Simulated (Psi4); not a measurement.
# N$_{2}$: property calculation

- system: N$_{2}$
- method: wB97X-D/cc-pVQZ, RKS (Psi4 1.11)

The geometry comes from this level: PBE0-D4/def2-TZVP.

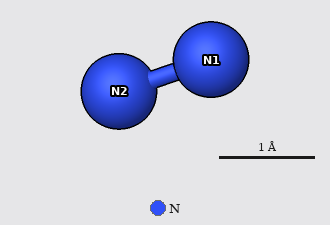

**Figure 1.** The input geometry (ball-and-stick view, seen at an oblique angle; atoms are numbered from 1 in the order of the input).

Results in brief

- outcome: converged
- total energy: −109.536475 hartree
- dispersion energy: −0.000001 hartree
- basis functions: 110
- HOMO: −14.21 eV
- LUMO: 1.56 eV
- dipole moment: 0.00 D
- hardware: 1 thread of Intel Xeon (Granite Rapids), 16 GiB of memory available, shared host
- wall time: 6.9 s
- peak memory: 0.69 GiB

Input file (run.py)
```python
import psi4

psi4.set_memory(1600000000)
psi4.set_num_threads(1)
psi4.set_output_file('psi4.out', False)

molecule = psi4.geometry("""
N      0.87966751    -0.28402584     0.45315632
N     -0.87966751     0.28402584    -0.45315632
units au
symmetry c1
""")

psi4.set_options({
    'basis': 'cc-pVQZ',
    'reference': 'rks',
    'puream': True,
    'scf_type': 'pk',
    'dft_radial_points': 99,
    'dft_spherical_points': 590,
})

result, w = psi4.energy('wb97x-d', return_wfn=True)
psi4.oeprop(w, 'DIPOLE', 'QUADRUPOLE', 'MULLIKEN_CHARGES', 'LOWDIN_CHARGES')
print('E =', round(result, 9))
```

Launch command:
```bash
python run.py
```

Log
```
Psi4 1.11 release

   => Loading Basis Set <=

    Name: CC-PVQZ
    Role: ORBITAL
    Keyword: BASIS

   => WB97X-D: Empirical Dispersion <=

    Chai and Head-Gordon Dispersion Correction

        s6 =       1.000000

         ---------------------------------------------------------
                                   SCF
                              RKS Reference
                        1 Threads,   1525 MiB Core
         ---------------------------------------------------------

  ==> Geometry <==

    Molecular point group: c1
    Full point group: D_inf_h

    Geometry (in Bohr), charge = 0, multiplicity = 1:

       Center              X                  Y                   Z               Mass
    ------------   -----------------  -----------------  -----------------  -----------------
         N            1.029483490054    -0.000000000000     0.000000000000    14.003074004430
         N           -1.029483490054     0.000000000000    -0.000000000000    14.003074004430

  Running in c1 symmetry.

  Rotational constants: A = ************  B =      2.02816  C =      2.02816 [cm^-1]
  Rotational constants: A = ************  B =  60802.68835  C =  60802.68835 [MHz]
  Nuclear repulsion =   23.798341825492368

  Charge       = 0
  Multiplicity = 1
  Electrons    = 14
  Nalpha       = 7
  Nbeta        = 7

  ==> Algorithm <==

  SCF Algorithm Type is PK.
  DIIS enabled.
  MOM disabled.
  Fractional occupation disabled.
  Guess Type is SAD.
  Energy threshold   = 1.00e-06
  Density threshold  = 1.00e-06
  Integral threshold = 1.00e-12

  ==> Primary Basis <==

  Basis Set: CC-PVQZ
    Blend: CC-PVQZ
    Number of shells: 30
    Number of basis functions: 110
    Number of Cartesian functions: 140
    Spherical Harmonics?: true
    Max angular momentum: 4

  ==> DFT Potential <==

   => LibXC <=

    Version 7.1.2

   => Composite Functional: WB97X-D <=

    wB97X-D Hyb-GGA Exchange-Correlation Functional

    Deriv               =              1
    GGA                 =           TRUE
    Meta                =          FALSE

    Exchange Hybrid     =           TRUE
    MP2 Hybrid          =          FALSE

   => Exchange-Correlation Functionals <=

    1.0000   wB97X-D range-separated functional

   => Exact (HF) Exchange <=

    0.7780            HF,LR [omega = 0.2000]
    0.2220               HF

   => LibXC Density Thresholds  <==

    XC_HYB_GGA_XC_WB97X_D:  1.00E-14

   => Molecular Quadrature <=

    Radial Scheme          =       TREUTLER
    Pruning Scheme         =           NONE
    Nuclear Scheme         =       TREUTLER

    Blocking Scheme        =         OCTREE
    BS radius alpha        =              1
    Pruning alpha          =              1
    Radial Points          =             99
    Spherical Points       =            590
    Total Points           =         110874
    Total Blocks           =            918
    Max Points             =            255
    Max Functions          =            110
    Weights Tolerance      =       1.00E-15

  ==> Integral Setup <==

  Using in-core PK algorithm.
   Calculation information:
      Number of atoms:                   2
      Number of AO shells:              30
      Number of primitives:             66
      Number of atomic orbitals:       140
      Number of basis functions:       110

      Integral cutoff                 1.00e-12
      Number of threads:                 1

  Performing in-core PK
  Using 55915695 doubles for integral storage.
  We computed 108345 shell quartets total.
  Whereas there are 108345 unique shell quartets.

  Computing range-separated integrals for PK
  We computed 108345 wK shell quartets total.
  Whereas there are 108345 wK unique shell quartets.

  ==> DiskJK: Disk-Based J/K Matrices <==

    J tasked:                  Yes
    K tasked:                  Yes
    wK tasked:                 Yes
    Omega:               2.000E-01
    Memory [MiB]:             1117
    Schwarz Cutoff:          1E-12

  Cached 7.7% of DFT collocation blocks in 0.026 [GiB].

  Minimum eigenvalue in the overlap matrix is 1.9752390499E-04.
  Reciprocal condition number of the overlap matrix is 3.9681277919E-05.
    Using symmetric orthogonalization.

  ==> Pre-Iterations <==

  SCF Guess: Superposition of Atomic Densities via on-the-fly atomic UHF (no occupation information).

   -------------------------
    Irrep   Nso     Nmo
   -------------------------
     A        110     110
   -------------------------
    Total     110     110
   -------------------------

  ==> Iterations <==

                        Total Energy        Delta E     RMS |[F,P]|

   @RKS iter SAD:  -108.84678131125862   -1.08847e+02   0.00000e+00
   @RKS iter   1:  -109.51307931890713   -6.66298e-01   2.39554e-03 DIIS/ADIIS
   @RKS iter   2:  -109.53218021164162   -1.91009e-02   1.02966e-03 DIIS/ADIIS
   @RKS iter   3:  -109.53645294295343   -4.27273e-03   7.61598e-05 DIIS
   @RKS iter   4:  -109.53647467056231   -2.17276e-05   9.81648e-06 DIIS
   @RKS iter   5:  -109.53647529956407   -6.29002e-07   1.63139e-06 DIIS
   @RKS iter   6:  -109.53647532204556   -2.24815e-08   1.29840e-07 DIIS
  Energy and wave function converged.

  ==> Post-Iterations <==

   Electrons on quadrature grid:
      Ntotal   =   13.9999999894 ; deviation = -1.061e-08

    Orbital Energies [Eh]
    ---------------------

    Doubly Occupied:

       1A    -14.534301     2A    -14.532298     3A     -1.231640
       4A     -0.645909     5A     -0.557682     6A     -0.557682
       7A     -0.522215

    Virtual:

       8A      0.057506     9A      0.057506    10A      0.278582
      11A      0.373716    12A      0.373716    13A      0.380117
      14A      0.398316    15A      0.497435    16A      0.497435
      17A      0.678515    18A      0.678515    19A      0.704142
      20A      0.783656    21A      0.949621    22A      0.949621
      23A      1.033396    24A      1.033396    25A      1.148921
      26A      1.259666    27A      1.259666    28A      1.353352
      29A      1.837169    30A      1.837169    31A      2.055359
      32A      2.170199    33A      2.170199    34A      2.263338
      35A      2.263338    36A      2.273968    37A      2.338968
      38A      2.338968    39A      2.339836    40A      2.484334
      41A      2.484334    42A      2.757973    43A      2.757973
      44A      2.801241    45A      2.801241    46A      2.835906
      47A      2.853725    48A      2.853725    49A      2.903234
      50A      2.903234    51A      2.980275    52A      3.399669
      53A      3.399669    54A      3.485418    55A      3.485418
      56A      3.486015    57A      4.708034    58A      4.708034
      59A      4.716956    60A      5.074647    61A      6.333166
      62A      6.333166    63A      6.631410    64A      6.631411
      65A      6.719881    66A      6.719882    67A      7.028781
      68A      7.040413    69A      7.040414    70A      7.085874
      71A      7.085874    72A      7.258188    73A      7.258188
      74A      7.672364    75A      7.672364    76A      7.881803
      77A      7.881803    78A      8.083090    79A      8.149119
      80A      8.149119    81A      8.283252    82A      8.326623
      83A      8.326623    84A      8.396015    85A      8.396015
      86A      8.408294    87A      8.523498    88A      8.523498
      89A      8.585764    90A      8.585766    91A      8.716842
      92A      8.716842    93A      8.738119    94A      8.932224
      95A      8.932224    96A      9.000397    97A      9.000402
      98A      9.906336    99A      9.906336   100A     10.016878
     101A     10.016878   102A     10.268314   103A     10.268314
     104A     10.433505   105A     12.297258   106A     12.581079
     107A     12.581079   108A     12.861189   109A     30.999261
     110A     31.491626

    Final Occupation by Irrep:
              A
    DOCC [     7 ]
    NA   [     7 ]
    NB   [     7 ]

  @RKS Final Energy:  -109.53647532204556

   => Energetics <=

    Nuclear Repulsion Energy =             23.7983418254923684
    One-Electron Energy =                -194.9645343059253548
    Two-Electron Energy =                  71.2052991134328863
    DFT Exchange-Correlation Energy =      -9.5755813778445145
    Empirical Dispersion Energy =          -0.0000005772009490
    VV10 Nonlocal Energy =                  0.0000000000000000
    Total Energy =                       -109.5364753220455611

Computation Completed

Properties will be evaluated at   0.000000,   0.000000,   0.000000 [a0]

Properties computed using the SCF density matrix

 Multipole Moments:

 ------------------------------------------------------------------------------------
     Multipole            Electronic (a.u.)      Nuclear  (a.u.)        Total (a.u.)
 ------------------------------------------------------------------------------------

 L = 1.  Multiply by 2.5417464519 to convert [e a0] to [Debye]
 Dipole X            :         -0.0000000            0.0000000           -0.0000000
 Dipole Y            :          0.0000000            0.0000000            0.0000000
 Dipole Z            :          0.0000000            0.0000000            0.0000000
 Magnitude           :                                                    0.0000000

 ------------------------------------------------------------------------------------

	total time  =          6 seconds =       0.10 minutes

Properties will be evaluated at   0.000000,   0.000000,   0.000000 [a0]
OEProp: No title given, name of density matrix used for the following properties is 'SCF density'

 Multipole Moments:

 ------------------------------------------------------------------------------------
     Multipole            Electronic (a.u.)      Nuclear  (a.u.)        Total (a.u.)
 ------------------------------------------------------------------------------------

 L = 1.  Multiply by 2.5417464519 to convert [e a0] to [Debye]
 Dipole X            :         -0.0000000            0.0000000           -0.0000000
 Dipole Y            :          0.0000000            0.0000000            0.0000000
 Dipole Z            :          0.0000000            0.0000000            0.0000000
 Magnitude           :                                                    0.0000000

 L = 2.  Multiply by 1.3450342976 to convert [e a0^2] to [Debye ang]
 Quadrupole XX       :        -23.4944923           14.8377076           -8.6567847
 Quadrupole XY       :         -0.0000000           -0.0000000           -0.0000000
 Quadrupole XZ       :         -0.0000000            0.0000000           -0.0000000
 Quadrupole YY       :         -7.5255863            0.0000000           -7.5255863
 Quadrupole YZ       :         -0.0000000           -0.0000000           -0.0000000
 Quadrupole ZZ       :         -7.5255863            0.0000000           -7.5255863
 Traceless XX        :        -10.6459374            9.8918051           -0.7541323
 Traceless YY        :          5.3229687           -4.9459025            0.3770661
 Traceless ZZ        :          5.3229687           -4.9459025            0.3770661

 ------------------------------------------------------------------------------------
  Mulliken Charges: (a.u.)
   Center  Symbol    Alpha    Beta     Spin     Total
       1     N     3.50000  3.50000  0.00000 -0.00000
       2     N     3.50000  3.50000  0.00000  0.00000

   Total alpha =  7.00000, Total beta =  7.00000, Total charge =  0.00000

  Lowdin Charges: (a.u.)
   Center  Symbol    Alpha    Beta     Spin     Total
       1     N     3.50000  3.50000  0.00000 -0.00000
       2     N     3.50000  3.50000  0.00000  0.00000

  Total alpha =  7.00000, Total beta =  7.00000, Total charge =  0.00000
```

Standard output
```
E = -109.536475322
```

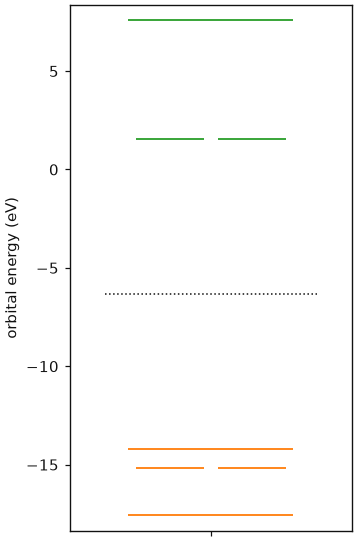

**Figure 2.** Orbital energies near the frontier; the dotted line parts filled from empty levels, and levels within 0.02 eV of each other stand side by side. Highest filled −14.21 eV, lowest empty 1.56 eV, 15.77 eV apart.
